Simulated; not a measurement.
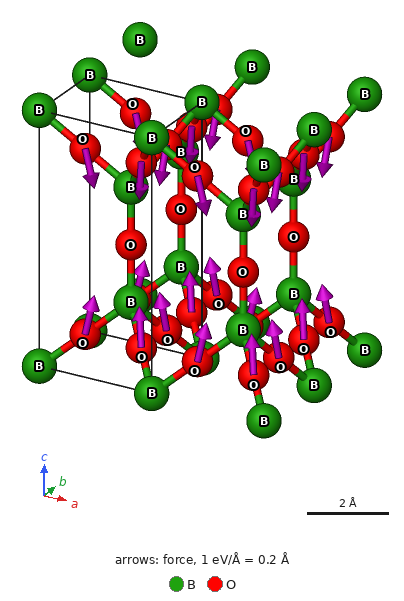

Starting geometry of crystalline B3O7 (a generated structure, set up in P-6m2) (coarse preliminary run) with the computed forces as purple arrows. Style: ball-and-stick. Shown: the cell of the calculation, repeated 2 × 2 × 1 with one cell outlined, slightly off an axis.

All numbers below come from DFT PBE, scalar-relativistic, plane waves, PAW. Settings: plane-wave cutoff 420 eV; k-point mesh 6 × 6 × 4; occupations gaussian; smearing width 0.1 eV; no spin polarisation; cell and atoms relaxed; force threshold 0.04 eV/Å; at most 70 steps.

> What follows when this structure is relaxed?

It isn't relaxed: the largest force vector, on O atoms, is 5.23 eV/Å. The final displacements follow the starting forces only in part (cosine between the two patterns 0.80). After 12 accepted moves (16 points after the start) the energy has fallen by 607 meV per atom. The largest force component goes from 5.1 to 0.012 eV/Å. The pressure goes from 29.19 to −0.09 GPa. The line search rejected the trial step at point 10 of the run, counted from 0. The SCF was repeated 3 times at an unchanged geometry on a basis and grid sized afresh for the cell, which shifted the energy by 40.6 meV per atom at most. The largest moves relative to the cell, 0.15 Å, are those of B atoms. Largest moves by element: B 0.15 Å, O 0.11 Å. The volume changes by +15.6 %, with a = b 4.127 → 4.829 Å (+17.0 %), c 6.506 → 5.491 Å (−15.6 %). Among the contacts that change: B–O 1.490 → 1.638 Å, B–O 1.464 → 1.389 Å, B–O 1.490 → 1.483 Å. Among the angles between lasting bonds that change: O–B–O 87.7° → 109.8°, O–B–O 126.9° → 109.2°, B–O–B 180.0° → 167.1°. The space group stays P-6m2 (No. 187).

Limits of the set-up: an odd number of electrons was run without spin polarisation, which fails if the electron would localise.

Cost: the PBE cell relaxation behind this (10 atoms in its input) needed 1.8 min of wall time on one thread of Intel Xeon Platinum 8259CL (Skylake/Cascade Lake), with a peak memory of 0.43 GiB. The command was `dft run input.yaml --threads 1 --pin off --max-ram 2560MiB --backend cpu --events-out ev --progress --plain --runs-dir out`. The host was shared, so the time is rough. The program was a development build.
